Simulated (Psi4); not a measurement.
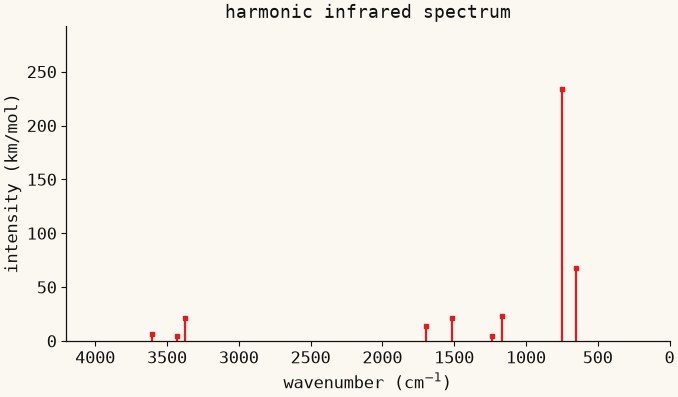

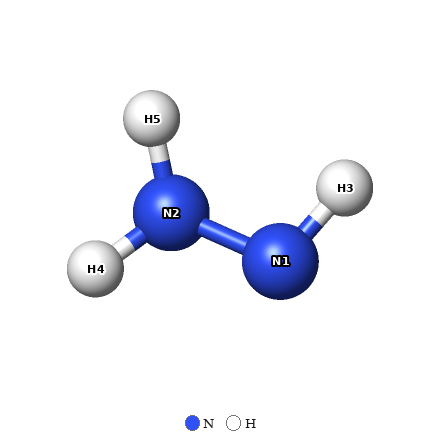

Infrared spectrum of N₂H₃ (hydrazinyl radical), SMILES [NH]N, doublet. Unscaled harmonic wavenumbers and double-harmonic intensities, r2SCAN/6-31G(d) with Psi4 1.11, at a geometry relaxed at this level, isolated molecule.

> Which is the highest mode?

3601.8 cm⁻¹ (6.5 km/mol).

> Which lines are the most intense?

747.8 cm⁻¹ (233.8 km/mol), 652.7 cm⁻¹ (67.6 km/mol) and 1168.7 cm⁻¹ (23.3 km/mol).

Note: double-zeta basis.

The Psi4 run behind this (5 atoms in its input) took 3.8 min of wall time on one thread of Intel Xeon at 2.6 GHz (Ice Lake). The command was `psi4 -n 1 input.inp input.out`. The host was shared, so the time is rough.
